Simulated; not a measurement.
# MoS2 sheet: levels of theory

The task, for MoS2 sheet: compare levels of theory; the runs are relaxing the atoms and single point.

Computed with an electronic-structure code (DFT PBE+D3(BJ), scalar-relativistic, plane waves, PAW, and further levels as typed in the inputs, unless a step's input says otherwise).

## 1. The starting structure

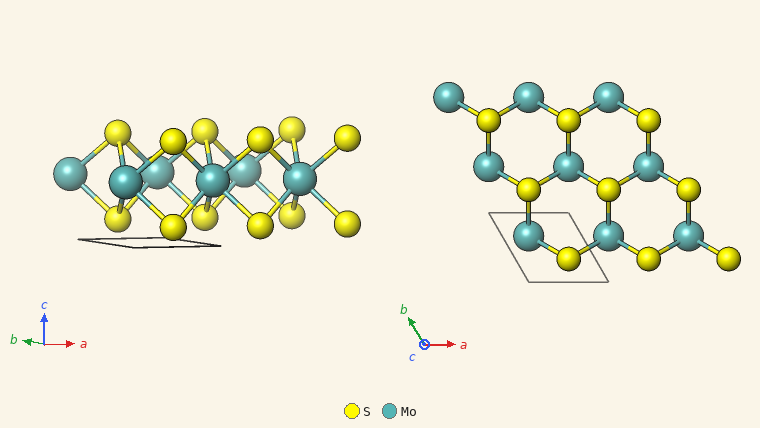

The starting structure, seen from the side (left, normal up) and from above (right) (sulfur yellow, molybdenum teal). 3×3×1 cells are drawn.

Structure file:

```xyz
3
Lattice="3.1916 0.0000 0.0000 -1.5958 2.7640 0.0000 0.0000 0.0000 21.1300" Properties=species:S:1:pos:R:3 pbc="T T T"
S     1.5958    0.9213    9.0000
Mo    0.0000    1.8427   10.5650
S     1.5958    0.9213   12.1300
```

## 2. Relaxing the atoms: MoS2 sheet, no spin

Contents of input.yaml:

```yaml
crystal:
  lattice:
    - [3.1916, 0.0, 0.0]
    - [-1.5958, 2.7640066787, 0.0]
    - [0.0, 0.0, 21.13]
  atoms:
    - { symbol: S, position: [0.6666666667, 0.3333333333, 0.42593469] }
    - { symbol: Mo, position: [0.3333333333, 0.6666666667, 0.5] }
    - { symbol: S, position: [0.6666666667, 0.3333333333, 0.57406531] }
  periodic: [true, true, false]
scf:
  occupations: { method: gaussian, width: 0.02 }
  n_extra_bands: 6
output:
  forces: true
  stress: false
  write_density: true
  write_potential: true
  elf: true
  volumetric_format: npy
kpoints:
  mp_grid: { grid: [12, 12, 1] }
hamiltonian:
  xc: pbe
  dispersion: d3bj
relax:
  f_tol: 0.004
  max_steps: 100
```

Launch:

```sh
$ dft run input.yaml --threads 4 --pin off --max-ram 14336MiB --backend cpu --events-out ev --progress --plain --runs-dir out
```

What it wrote (excerpt; [...] marks lines left out):

```text
Warning: crystal.periodic: the lattice vector that does not repeat stood 0.000° off the slab's normal, 21.130 Å along it as the deck builds it. The run solves the slab on a vector along the normal, 30.060 Å long, with every atom where it was (on the deck's vector they left 18.00 Å outside [...]
Warning: RAYON_NUM_THREADS=4 ignored (pool sized by the plan → 4); use --threads N
[...]
scf.n_extra_bands = 6 over 13 filled bands (N_el = 26.0): the run solves 19 bands
[...]
Pseudopotentials: kind: paw
Pseudopotential: S, paw, valence charge 6, recommended cutoff 420 eV (normal), S.paw
Pseudopotential: Mo, paw, valence charge 14, recommended cutoff 420 eV (normal), Mo.paw
Functional definition: PBE
[...]
Crystal: 3 atoms, lattice volume = 265.177 Å³
Basis set: ecut = 420 eV, 5273 PW (Γ), exchange–correlation on 48×48×432 points (8 copies of the dense FFT grid, shifted against one another)
Bands: 19, of which v1, the nominal top of the filled ones, is band 13 counted from 1 (12 counted from 0)
Symmetry: 12 space group operations
Space group: P-6m2 (ITA 187), of the structure as read, at distance tolerance 6.4e-5 Å
k-points: 19 of 144 (time reversal used)
[...]
SCF iter   1: F=—  HF=-6763.740250 eV  |F-HF|=—  |Δ(HF+E_count)|=         —  Δρ=2.41e-3  dr2=4.42e-3  ethr=1.77e-3  ⟨swp⟩=16.9  Hψ=3867  notcnv=0
[...]
relax step   1: F+E_penalty+E_count = -6763.74960371 eV  Δ(F+E_penalty+E_count) = +0.000e0 eV  max|allowed force component| = 1.860e-1 eV/Å  Δτ_max = 0.0000 Å  (7 SCF iters, dr2 threshold 4.00e-7 eV, accepted)
[...]
relax step   3: F+E_penalty+E_count = -6763.75147784 eV  Δ(F+E_penalty+E_count) = -4.524e-4 eV  max|allowed force component| = 1.284e-4 eV/Å  Δτ_max = 0.0049 Å  (5 SCF iters, dr2 threshold 5.38e-7 eV, accepted)
[...]
relax step   4: F+E_penalty+E_count = -6763.75147784 eV  Δ(F+E_penalty+E_count) = -1.457e-9 eV  max|allowed force component| = 1.596e-4 eV/Å  Δτ_max = 0.0000 Å  (2 SCF iters, accepted)
NSCF: frozen V_eff on 19 k-points
[...]
SCF converged after 2 iterations
Free energy (F): -6763.751478 eV
[...]
E sigma→0 (E₀):  -6763.751478 eV
Fermi energy:    -5.124643 eV
[...]
--- Forces (eV/Å), atoms counted from 1 ---
  atom   1  S     -0.00000000     0.00000000    -0.00015955
  atom   2  Mo    -0.00000000     0.00000000     0.00000000
  atom   3  S     -0.00000000     0.00000000     0.00015955
[...]
--- Band table (eV; the first three rows and the last of 19) ---
  k-point 0: bands = ["-66.8298", "-40.9618", "-40.7663", "-40.7663", "-20.0295", "-18.7026", "-11.5416", "-8.6047", "-8.6047", "-7.6785", "-7.4954", "-7.4954", "-5.9093", "-3.2118", "-3.2118", "-2.9449", "-2.9449", "-0.5283", "-0.3536"]
[...]
--- Relaxed structure (4 steps of the walk, 4 accepted, 0 SCFs on fresh bases) ---
  F+E_penalty+E_count = -6763.75147784 eV   max|allowed force component| = 1.596e-4 eV/Å
  cell:  # Å, volume = 265.1774 Å³
    - [3.1915999999893687, 0.0, 0.0]
    - [-1.5957999999946844, 2.7640066787092072, 0.0]
    - [0.0, 0.0, 30.060000001200002]
  atoms:
    - { symbol: S, position: [0.6666666666666665, 0.33333333333333326, 0.2997350924245554] }
    - { symbol: Mo, position: [0.33333333333333337, 0.6666666666666667, 0.35146373917425944] }
    - { symbol: S, position: [0.6666666666666665, 0.33333333333333326, 0.4031923859239635] }
```

Run time: 6.8 s. Hardware: 4 threads of Intel Xeon 6975P-C (Granite Rapids), shared host; peak memory 0.58 GiB.

Relaxation path:

| step | energy from step 1 (eV/cell) | largest force component (eV/Å) |
| --- | --- | --- |
| 1 | 0.0000 | 0.1860 |
| 2 | -0.0014 | 0.0928 |
| 3 | -0.0019 | 0.0001 |
| 4 | -0.0019 | 0.0002 |

Step 1 is the start.

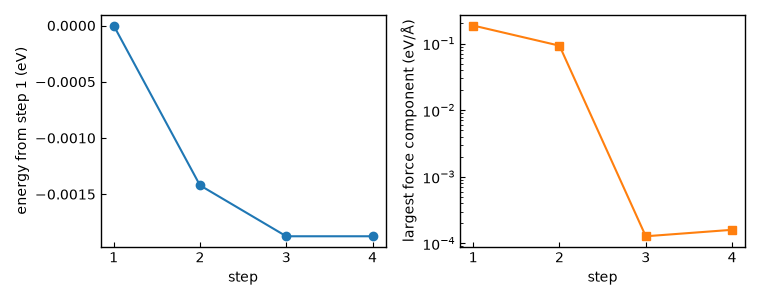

Energy and largest force along the relaxation.

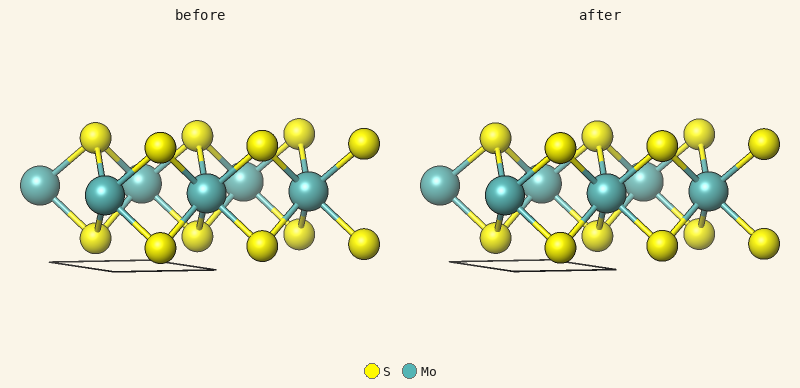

The structure before (left) and after (right) the relaxation, drawn at the same scale. The change is too small to see at this scale.

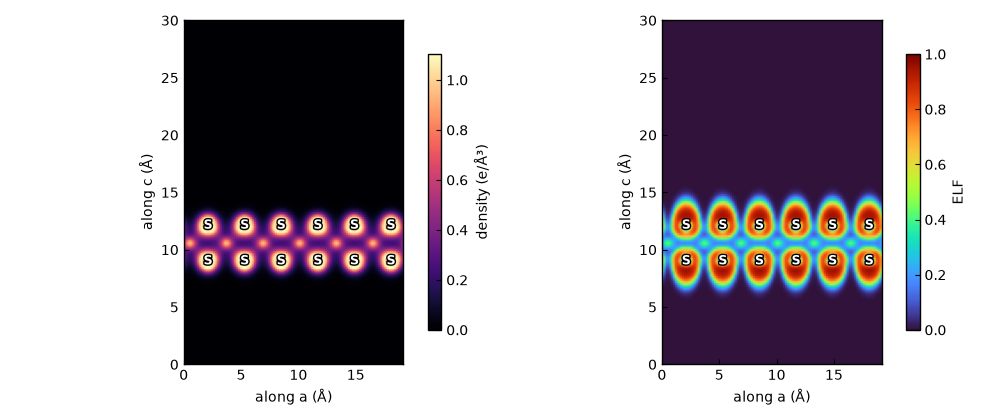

Density (left) and ELF (right) in a lattice plane of the grid's cell (edges 3.19 and 30.06 Å, at 0.333 of the third edge), which holds S. Only atoms in the plane are labelled. Both are smooth fields of the valence electrons: close to the nuclei they are not physical.

Maxima of ELF outside the ion cores: 0.95 beside S, off the lines to its neighbours, 0.9 Å from S; 0.86 on the S–Mo line, 0.8 Å from S.

## 3. Single point: PBE

It takes the final geometry of step 2.

Contents of input.yaml:

```yaml
crystal:
  lattice:
    - [3.1916, 0.0, 0.0]
    - [-1.5958, 2.7640066787, 0.0]
    - [0.0, 0.0, 30.0600000012]
  atoms:
    - { symbol: S, position: [0.6666666667, 0.3333333333, 0.2997350924] }
    - { symbol: Mo, position: [0.3333333333, 0.6666666667, 0.3514637392] }
    - { symbol: S, position: [0.6666666667, 0.3333333333, 0.4031923859] }
  periodic: [true, true, false]
scf:
  occupations: { method: gaussian, width: 0.01 }
  n_extra_bands: 8
output:
  eigenvalues: true
  eigenstates:
    kpoints:
      - [0.333333, 0.333333, 0.0]
      - [0.0, 0.0, 0.0]
      - [0.166667, 0.166667, 0.0]
      - [0.175, 0.175, 0.0]
      - [0.183333, 0.183333, 0.0]
    top_band: c8
    e_range: [-2.5, 3]
kpoints:
  mp_grid: { grid: [12, 12, 1] }
hamiltonian:
  xc: pbe
```

Launch:

```sh
$ dft run input.yaml --threads 4 --pin off --max-ram 14336MiB --backend cpu --events-out ev --progress --plain --runs-dir out
```

What it wrote (excerpt; [...] marks lines left out):

```text
Warning: RAYON_NUM_THREADS=4 ignored (pool sized by the plan → 4); use --threads N
scf.n_extra_bands = 8 over 13 filled bands (N_el = 26.0): the run solves 21 bands
[...]
[... 4 set-up lines as earlier in the session ...]
[...]
Crystal: 3 atoms, lattice volume = 265.177 Å³
Basis set: ecut = 420 eV, 5273 PW (Γ)
Bands: 21, of which v1, the nominal top of the filled ones, is band 13 counted from 1 (12 counted from 0)
[... 2 set-up lines as earlier in the session ...]
k-points: 19 of 144 (time reversal used)
[...]
SCF iter   1: F=—  HF=-6762.806090 eV  |F-HF|=—  |Δ(HF+E_count)|=         —  Δρ=2.42e-3  dr2=4.90e-3  ethr=1.77e-3  ⟨swp⟩=15.0  Hψ=4060  notcnv=0
[...]
SCF iter   7: F=-6762.815039 eV  HF=-6762.815039 eV  |F-HF|=8.38e-8  |Δ(HF+E_count)|=   6.47e-7  Δρ=3.17e-6  dr2=3.46e-8  ethr=3.85e-10  ⟨swp⟩=16.2  Hψ=2429  notcnv=0
[...]
NSCF: frozen V_eff on 5 k-points
SCF converged after 7 iterations
Free energy (F): -6762.815039 eV
[...]
E sigma→0 (E₀):  -6762.815039 eV
Fermi energy:    -5.124114 eV
[...]
--- Band table (eV; the first three rows and the last of 19) ---
  k-point 0: bands = ["-66.8293", "-40.9613", "-40.7658", "-40.7658", "-20.0291", "-18.7022", "-11.5412", "-8.6042", "-8.6042", "-7.6781", "-7.4949", "-7.4949", "-5.9088", "-3.2114", "-3.2114", "-2.9445", "-2.9445", "-0.5262 (-0.5284°)", "-0.3524 (-0.3592°)", "0.2295", "0.6459"]
[...]
  ° read free of the cell's end (the report's vacuum.weakly_bound_levels)
```

Wall time 3.6 s (4 threads of Intel Xeon 6975P-C (Granite Rapids), shared host); peak memory 0.57 GiB.

## 4. Single point: PBE with spin-orbit coupling

It takes the final geometry of step 2.

Edit input.yaml of step 3 so:

```diff
@@ -28 +28,5 @@
   xc: pbe
+  pseudopotentials: { kind: paw_fr }
+magnetization:
+  noncollinear: true
+  spin_orbit: true
```

Launch:

```sh
$ dft run input.yaml --threads 4 --pin off --max-ram 14336MiB --backend cpu --events-out ev --progress --plain --runs-dir out
```

What it wrote (excerpt; [...] marks lines left out):

```text
Warning: RAYON_NUM_THREADS=4 ignored (pool sized by the plan → 4); use --threads N
scf.n_extra_bands = 8 over 26 filled bands (N_el = 26.0): the run solves 34 bands
[...]
Pseudopotentials: kind: paw_fr
Pseudopotential: S, paw_fr, valence charge 6, recommended cutoff 420 eV (normal), S.paw#standard-fr
Pseudopotential: Mo, paw_fr, valence charge 14, recommended cutoff 420 eV (normal), Mo.paw#standard-fr
[... 1 set-up line as earlier in the session ...]
[...]
non-collinear run that drives no moment, with spin-orbit: no starting moment large enough to seed its density (crystal.atoms[].spin), no starting occupations that ask for one, no magnetisation constraint and no magnetic field, so the semilocal B_xc is pinned to zero
Crystal: 3 atoms, lattice volume = 265.177 Å³
Basis set: ecut = 420 eV, 5273 PW (Γ)
Bands: 34, of which v1, the nominal top of the filled ones, is band 26 counted from 1 (25 counted from 0)
[...]
SCF iter   1: F=—  HF=-6765.493796 eV  |F-HF|=—  |Δ(HF+E_count)|=         —  Δρ=4.04e-2  dr2=6.73e0  dr2_m=0.00e0 (ungated)  ethr=3.10e-3  |M|=0.00e0 ∫|m|=0.00e0 μB  |m|>n=0.0e0 m-floor=0.0e0 τ_xc=0.0e0  β_m=0.30  ⟨swp⟩=19.8  Hψ=6061  notcnv=0
[...]
SCF iter  10: F=-6763.993509 eV  HF=-6763.993509 eV  |F-HF|=1.99e-8  |Δ(HF+E_count)|=   2.36e-7  Δρ=2.91e-6  dr2=2.78e-8  dr2_m=0.00e0 (ungated)  ethr=3.85e-10  |M|=0.00e0 ∫|m|=0.00e0 μB  |m|>n=0.0e0 m-floor=0.0e0 τ_xc=0.0e0  ⟨swp⟩=15.9  Hψ=3064  notcnv=0
[...]
NSCF: frozen V_eff on 5 k-points
SCF converged after 10 iterations
Magnetization: |M| = 0.0000 μB,  M = (+0.0000, +0.0000, +0.0000) μB
Absolute magnetization: 0.0000 μB (∫|m|)
  site 0: m = (+0.0000, +0.0000, +0.0000) μB, |m| = 0.0000 μB  (R = 0.99 Å)
  site 1: m = (+0.0000, +0.0000, +0.0000) μB, |m| = 0.0000 μB  (R = 0.99 Å)
  site 2: m = (+0.0000, +0.0000, +0.0000) μB, |m| = 0.0000 μB  (R = 0.99 Å)
Free energy (F): -6763.993509 eV
[...]
E sigma→0 (E₀):  -6763.993509 eV
Fermi energy:    -5.123420 eV
[...]
--- Band table (eV; the first three rows and the last of 19) ---
[...]
```

Wall time 15 s (4 threads of Intel Xeon 6975P-C (Granite Rapids), shared host); peak memory 1.2 GiB.

## 5. Single point: HSE06, no spin, mesh 6×6×1

It takes the final geometry of step 2.

Edit input.yaml of step 4 so:

```diff
@@ -24,9 +24,9 @@
     e_range: [-2.5, 3]
+  write_density: true
+  write_potential: true
+  elf: true
+  volumetric_format: npy
 kpoints:
-  mp_grid: { grid: [12, 12, 1] }
+  mp_grid: { grid: [6, 6, 1] }
 hamiltonian:
-  xc: pbe
-  pseudopotentials: { kind: paw_fr }
-magnetization:
-  noncollinear: true
-  spin_orbit: true
+  xc: hse06
```

Launch:

```sh
$ dft run input.yaml --threads 4 --pin off --max-ram 14336MiB --backend cpu --events-out ev --progress --plain --runs-dir out
```

What it wrote (excerpt; [...] marks lines left out):

```text
Warning: RAYON_NUM_THREADS=4 ignored (pool sized by the plan → 4); use --threads N
scf.n_extra_bands = 8 over 13 filled bands (N_el = 26.0): the run solves 21 bands
[...]
[... 3 set-up lines as earlier in the session ...]
Functional definition: HSE06
[...]
Crystal: 3 atoms, lattice volume = 265.177 Å³
Basis set: ecut = 420 eV, 5273 PW (Γ)
Bands: 21, of which v1, the nominal top of the filled ones, is band 13 counted from 1 (12 counted from 0)
[... 2 set-up lines as earlier in the session ...]
k-points: 7 of 36 (time reversal used)
[...]
SCF iter   1: F=—  HF=-6762.802660 eV  |F-HF|=—  |Δ(HF+E_count)|=         —  Δρ=2.48e-3  dr2=4.92e-3  ethr=1.77e-3  ⟨swp⟩=15.6  Hψ=908  notcnv=0
[...]
SCF 1 stopped early in 4 iterations: F = -6762.812187 eV  dr2 = 8.12e-5
[...]
Frozen-core exchange: fock
[...]
SCF iter   2: F=-6765.808576 eV  HF=-6765.808576 eV  |F-HF|=8.33e-10  |Δ(HF+E_count)|=   7.60e-8  Δρ=7.87e-6  dr2=7.23e-8  ethr=1.42e-10  ⟨swp⟩=2.9  Hψ=548  notcnv=0
[...]
hybrid outer 2: dexx = +2.475e-7 eV, tail = 1.56e-7 eV, Δε = 1.18e-3 eV (about 1.41e-4 eV left of the loop's levels)
NSCF: frozen V_eff on 5 k-points
WARN: The output density's exchange-correlation potential varies sharply where the density is thin. Do not read a vacuum level from v_tot or v_xc, or from such a field of the output density. On a cell that repeats whose density bears no net charge and no dipole along the vacuum's axis use [...]
hybrid SCF converged: 2 outer / 9 inner (+4 warm-up), last move |dexx| = 2.48e-7 eV, tail = 1.56e-7 eV
Stability not checked: this state was not tested for a lower state beside it, because the functional holds exact exchange (a hybrid, or Hartree-Fock), whose exchange loop this test does not read (fock_operator; see scf.lower_state_search)
Free energy (F): -6765.808576 eV
Frozen-core exchange: fock
[...]
E sigma→0 (E₀):  -6765.808576 eV
Fermi energy:    -5.351611 eV
[...]
--- Band table (eV; the first three rows and the last of 7) ---
[... band rows left out ...]
[...]
  the weakly bound empty levels are not read free of the cell's end (exact_exchange)
```

Wall time 57 s (4 threads of Intel Xeon 6975P-C (Granite Rapids), shared host); peak memory 3.1 GiB.

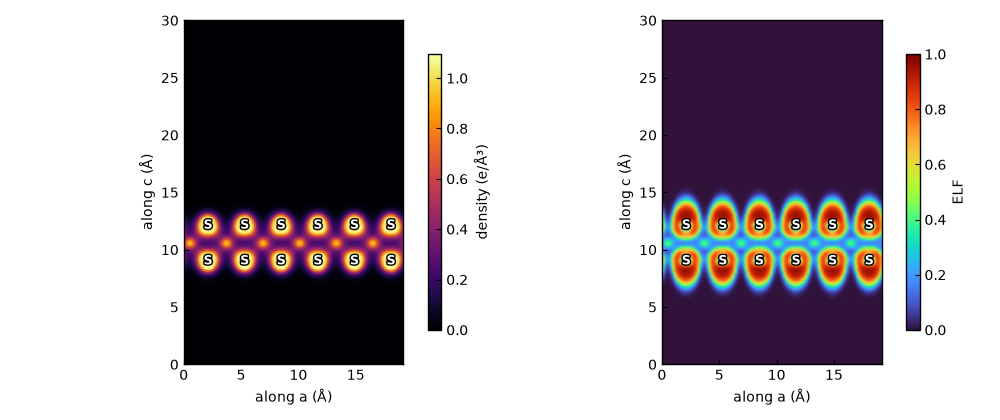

Density (left) and ELF (right) in a lattice plane of the grid's cell (edges 3.19 and 30.06 Å, at 0.333 of the third edge), which holds S. Only atoms in the plane are labelled; the density scale stops at 1.10 e/Å³. Both are smooth fields of the valence electrons: close to the nuclei they are not physical.

Maxima of ELF outside the ion cores: 0.96 beside S, off the lines to its neighbours, 0.9 Å from S; 0.87 on the S–Mo line, 0.8 Å from S; 0.48 between the atoms, 1.8 Å from Mo.

## 6. Single point: HSE06 with spin-orbit coupling

It takes the final geometry of step 2.

Edit input.yaml of step 5 so:

```diff
@@ -24,6 +24,2 @@
     e_range: [-2.5, 3]
-  write_density: true
-  write_potential: true
-  elf: true
-  volumetric_format: npy
 kpoints:
@@ -32 +28,5 @@
   xc: hse06
+  pseudopotentials: { kind: paw_fr }
+magnetization:
+  noncollinear: true
+  spin_orbit: true
```

Launch:

```sh
$ dft run input.yaml --threads 4 --pin off --max-ram 14336MiB --backend cpu --events-out ev --progress --plain --runs-dir out
```

What it wrote (excerpt; [...] marks lines left out):

```text
Warning: RAYON_NUM_THREADS=4 ignored (pool sized by the plan → 4); use --threads N
scf.n_extra_bands = 8 over 26 filled bands (N_el = 26.0): the run solves 34 bands
[...]
[... 4 set-up lines as earlier in the session ...]
[...]
non-collinear run that drives no moment, with spin-orbit: no starting moment large enough to seed its density (crystal.atoms[].spin), no starting occupations that ask for one, no magnetisation constraint and no magnetic field, so the semilocal B_xc is pinned to zero
Crystal: 3 atoms, lattice volume = 265.177 Å³
Basis set: ecut = 420 eV, 5273 PW (Γ)
Bands: 34, of which v1, the nominal top of the filled ones, is band 26 counted from 1 (25 counted from 0)
[...]
SCF iter   4: F=-6764.724707 eV  HF=-6764.724707 eV  |F-HF|=4.27e-8  |Δ(HF+E_count)|=   4.05e-8  Δρ=2.45e-6  dr2=5.65e-8  dr2_m=0.00e0 (ungated)  ethr=7.83e-10  |M|=0.00e0 ∫|m|=0.00e0 μB  |m|>n=0.0e0 m-floor=0.0e0 τ_xc=0.0e0  ⟨swp⟩=3.0  Hψ=460  notcnv=0
[...]
hybrid outer 2: dexx = +4.987e-7 eV, tail = 1.21e-7 eV, Δε = 2.01e-3 eV (about 1.97e-4 eV left of the loop's levels)
NSCF: frozen V_eff on 5 k-points
hybrid SCF converged: 2 outer / 10 inner (+7 warm-up), last move |dexx| = 4.99e-7 eV, tail = 1.21e-7 eV
Magnetization: |M| = 0.0000 μB,  M = (+0.0000, +0.0000, +0.0000) μB
Absolute magnetization: 0.0000 μB (∫|m|)
  site 0: m = (+0.0000, +0.0000, +0.0000) μB, |m| = 0.0000 μB  (R = 0.99 Å)
  site 1: m = (+0.0000, +0.0000, +0.0000) μB, |m| = 0.0000 μB  (R = 0.99 Å)
  site 2: m = (+0.0000, +0.0000, +0.0000) μB, |m| = 0.0000 μB  (R = 0.99 Å)
Free energy (F): -6764.724707 eV
Frozen-core exchange: fock
[...]
E sigma→0 (E₀):  -6764.724707 eV
Fermi energy:    -5.317132 eV
[...]
--- Band table (eV; the first three rows and the last of 7) ---
[...]
  the weakly bound empty levels are not read free of the cell's end (exact_exchange)
```

Run time: 3.5 min. Hardware: 4 threads of Intel Xeon 6975P-C (Granite Rapids), shared host; peak memory 7.7 GiB.

## 7. The runs side by side

| step | level | k mesh | energy (eV) | gap on the mesh (eV) | time |
| --- | --- | --- | --- | --- | --- |
| 2 | PBE+D3(BJ) | 12×12×1 | -6763.751 | 1.57 | 6.8 s |
| 3 | PBE | 12×12×1 | -6762.815 | 1.57 | 3.6 s |
| 4 | PBE with spin-orbit coupling | 12×12×1 | -6763.994 | 1.56 | 15 s |
| 5 | HSE06 | 6×6×1 | -6765.809 | 2.08 | 57 s |
| 6 | HSE06 with spin-orbit coupling | 6×6×1 | -6764.725 | 1.99 | 3.5 min |

Totals of different systems or levels have different zeros; only balanced differences at one level mean anything.

**Reading.** The rows set the runs side by side; convergence of the settings was not tested in this session.
